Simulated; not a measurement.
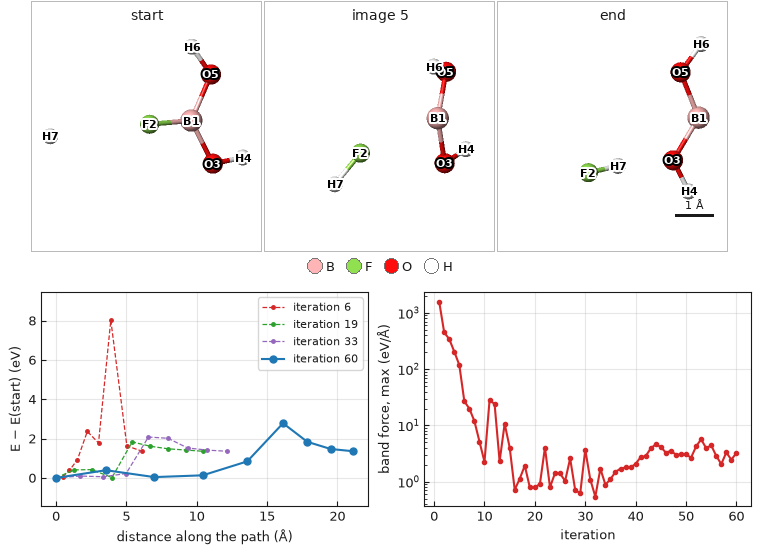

A search for the minimum-energy path of BH3O2F (multiplicity 2), made up at the start of BH2O2F and H by the nudged elastic band. Images are numbered from 0 (start) to 8 (end). The plot follows the band through its iterations. Style: ball-and-stick. Shown at a tilt.

Theory: UKS CAM-B3LYP/def2-SVP. Set-up: 7 movable images; climbing image; force threshold 0.05 eV/Å; iteration limit 60; starting path through a guess of the saddle point.

Question: Judge this run.

Answer: The result isn't final. The band hadn't converged when the run stopped after 60 iterations. The largest component of the band force went from 1600 to 3.2 eV/Å. The barrier read from it is provisional: over the last two iterations the highest image moved from 2.37 eV to 2.78 eV. The first iteration put the highest image at 263.14 eV. The highest point, image 5, lies 2.78 eV above the start and 1.43 eV above the end; the end is at +1.36 eV relative to the start. The profile has 2 maxima (images 1, 5) with a dip at image 2 (+0.04 eV), which on an unconverged band is provisional.

Limits of the set-up: the start holds two separate molecules, 2.8 Å apart at their closest, whose relative position is a soft coordinate and is computed without a dispersion correction.

Cost: 6 min on 4 threads of Arm Neoverse V2 (shared host), peak memory 0.22 GiB.
